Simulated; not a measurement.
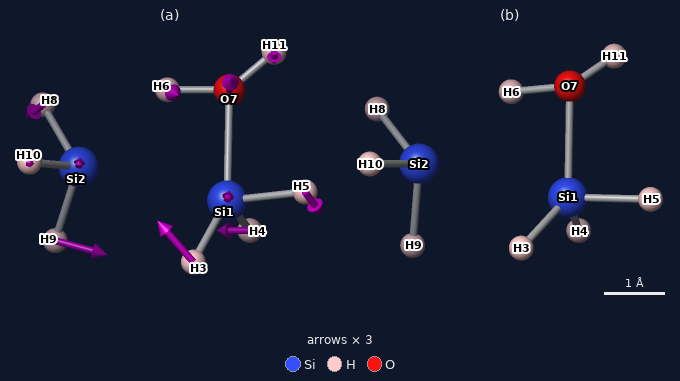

The structure of Si₂H₈O before (left) and after (right) a constrained relaxation, at one scale. The purple arrows give the displacements, magnified 3 times.

A ball-and-stick model, seen at a tilt.

The reaction that was planned forms Si1–O7, Si2–H6 and breaks Si1–Si2, H6–O7 (atoms numbered from 1 in input order).

These are results of RKS PBE0-D4/def2-SVP, not measurements. Settings: held fixed: the distance between atoms 1 (Si) and 7 (O), the distance between atoms 2 (Si) and 6 (H), the distance between atoms 1 (Si) and 2 (Si), the distance between atoms 6 (H) and 7 (O), counting from 1; force threshold 0.04 eV/Å; at most 150 steps.

What changed between the two?

The largest moves after the best rigid fit, 0.31 Å, are those of H3 and H9. By element the largest moves are H 0.31 Å, O 0.26 Å, Si 0.07 Å. Some distances before and after: Si2–H10 1.471 → 1.503 Å, Si1–H4 1.459 → 1.490 Å, Si1–H3 1.469 → 1.495 Å, Si1–H5 1.488 → 1.511 Å. Among the angles between lasting bonds that change: H3–Si1–O7 140.1° → 123.1°, H6–O7–H11 133.7° → 122.5°, Si1–O7–H11 131.3° → 120.6°. Over 9 accepted moves (11 points after the start) the energy falls by 0.196 eV. The largest force component left free by the constraints goes from 0.62 to 0.032 eV/Å. The line search rejected the trial steps at points 7, 9 of the run, counted from 0. Cost: 12 s on 4 threads of Arm Neoverse V2, on a shared host.
